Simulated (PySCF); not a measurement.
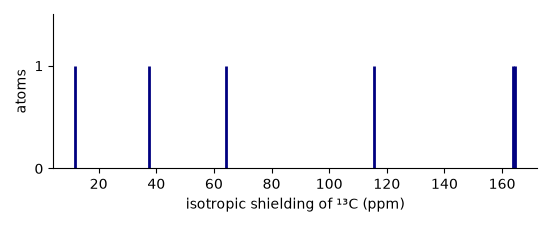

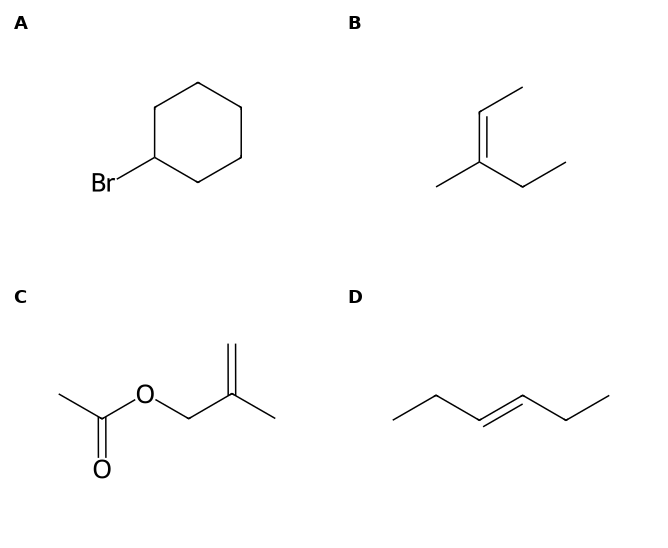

The sticks are computed shieldings of one of the molecules, for one fixed geometry (GFN2-xTB) with near-equal lines merged to their mean. Low shielding means a high chemical shift. Method: GIAO PBE0/pcSseg-1 NMR shielding, non-relativistic, gas phase (PySCF 2.14.0).

Question: Match the spectrum to a structure.

Answer: C, `C=C(C)COC(C)=O`. Its 6 C atoms give lines at 11.8, 37.5, 64.0, 115.5, 163.8, 164.5 ppm.

Cost: 4 timed runs behind this (PBE0/pcSseg-1 NMR shielding; inputs of 18 atoms) took 14 to 47 s of wall time each, on one thread (processor not recorded).
